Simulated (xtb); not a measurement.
## Polarizability calculation, with input and output: GeClF

System: GeClF.
Method: PTB (xtb 6.7.1 later snapshot).

The geometry comes from this level: PBE0-D4/def2-TZVP.

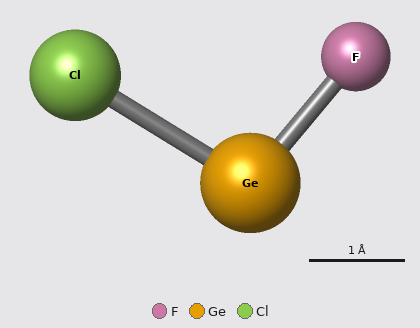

*The structure as given in the input (ball-and-stick view, seen at a tilt). Sticks mark near contacts.*

**Input (mol.xyz)**
```
3
ClFGe
F      0.11040     1.41870     0.20620
Ge    -0.76280     0.03560    -0.41030
Cl     0.64160    -1.51910     0.19100
```

Machine: 1 thread of Arm Neoverse V1, 24 GiB of memory available, shared host.

Launch command:
```bash
xtb -c 0 --alpha --ptb -- mol.xyz | tee xtb.out
```

**Output**
```
* xtb version 6.7.1
   ID    Z sym.   atoms
    1    9 F      1
    2   32 Ge     2
    3   17 Cl     3

           -------------------------------------------------
          |                Calculation Setup                |
           -------------------------------------------------

          program call               : xtb -c 0 --alpha --ptb -- mol.xyz
          coordinate file            : mol.xyz
          omp threads                :                     1

           -------------------------------------------------
          |                      P T B                      |
           -------------------------------------------------

                              @@@ @

          ...................................................
          :                      SETUP                      :
          :.................................................:
          :  # atomic orbitals                  39          :
          :  # shells                           15          :
          :  # electrons                        18          :
          :  # open shells                       0          :
          :  max. iterations                     2          :
          :  Hamiltonian                       PTB          :
          :  PC potential                    false          :
          :  electronic temp.          300.0000000     K    :
          :  -> integral cutoff          0.2500000E+02      :
          :  verbosity level                     2          :
          ...................................................

          --- Calculation progress: ---
              1st iteration...
              2nd iteration...
          --- Two-step SCF done. ---

           -------------------------------------------------
          |                Property Printout                |
           -------------------------------------------------

    * Orbital Energies and Occupations

         #    Occupation            Energy/Eh            Energy/eV
      -------------------------------------------------------------
         1        2.0000           -1.2984118             -35.3316
         2        2.0000           -0.9386020             -25.5407
         3        2.0000           -0.7567847             -20.5932
         4        2.0000           -0.5530121             -15.0482
         5        2.0000           -0.5395535             -14.6820
         6        2.0000           -0.5224074             -14.2154
         7        2.0000           -0.4431761             -12.0594
         8        2.0000           -0.4421428             -12.0313
         9        2.0000           -0.3854310             -10.4881 (HOMO)
        10                          0.0391196               1.0645 (LUMO)
        11                          0.1557639               4.2386
        12                          0.1638316               4.4581
        13                          0.2444597               6.6521
        14                          0.2449280               6.6648
        15                          0.2493651               6.7856
        16                          0.3118140               8.4849
        17                          0.3970095              10.8032
        18                          0.6098476              16.5948
        19                          0.6704011              18.2425
        20                          0.6895451              18.7635
       ...                                ...                  ...
        39                         39.1481798            1065.2762
      -------------------------------------------------------------
                  HL-Gap            0.4245506 Eh           11.5526 eV
             Fermi-level            0.0000000 Eh            0.0000 eV

    * Atomic partial charges (q)     Shell populations (p)
    ------------------------------------------------------------------------------------
      #  sym   q                     1          2          3          4          5
    ------------------------------------------------------------------------------------
      1  F    -0.37636               1.34227    0.49439    3.93201    1.59027    0.01742
      2  Ge    0.55419               1.16716    0.47076    1.06192    0.36195    0.38403
      3  Cl   -0.17783               1.31162    0.52724    4.06755    1.24600    0.02542
    ------------------------------------------------------------------------------------
      total:   0.00000

Wiberg/Mayer (AO) data.
largest (>0.10) Wiberg bond orders for each atom

 ---------------------------------------------------------------------------
     #   Z sym  total        # sym  WBO       # sym  WBO       # sym  WBO
 ---------------------------------------------------------------------------
     1   9      1.026 --     2      0.993
     2  32      1.965 --     1      0.993     3      0.972
     3  17      1.005 --     2      0.972
 ---------------------------------------------------------------------------

Topologies differ in total number of bonds
Writing topology from bond orders to xtbtopo.mol

 --------------------------------------
    Molecular dipole moment (a.u.)
    X        Y        Z
 --------------------------------------
   -0.8424  -0.1673  -0.4732
 --------------------------------------
    Total dipole moment (a.u. / Debye):
    0.9806   2.4924

 --------------------------------------
    Molecular quadrupole tensor: (a.u.)
         X         Y         Z
    X    1.6238
    Y    1.6256   -4.6712
    Z   -2.0402   -0.9906    3.0474

 --------------------------------------
    Numerical polarizability tensor: (a.u.)
         X         Y         Z
    X   34.1323   -9.3009    2.9270
    Y   -9.3009   42.8615   -3.4045
    Z    2.9270   -3.4045   28.2055
 --------------------------------------
    Total isotropic dipole polarizability (a.u. / Å³):
   35.0664   5.1963

------------------------------------------------------------------------
------------------------------------------------------------------------
 total:
 *  cpu-time:     0 d,  0 h,  0 min,  0.011 sec
 * ratio c/w:     0.927 speedup
 SCF:
 *  cpu-time:     0 d,  0 h,  0 min,  0.009 sec
 * ratio c/w:     0.915 speedup
```

**Standard error**
```
normal termination of xtb
```

**Results in brief**

| quantity | value |
| --- | --- |
| outcome | converged |
| electrons treated | 18 |
| HOMO | −10.49 eV |
| LUMO | 1.06 eV |
| dipole moment | 2.49 D |
| peak memory | 0.072 GiB |
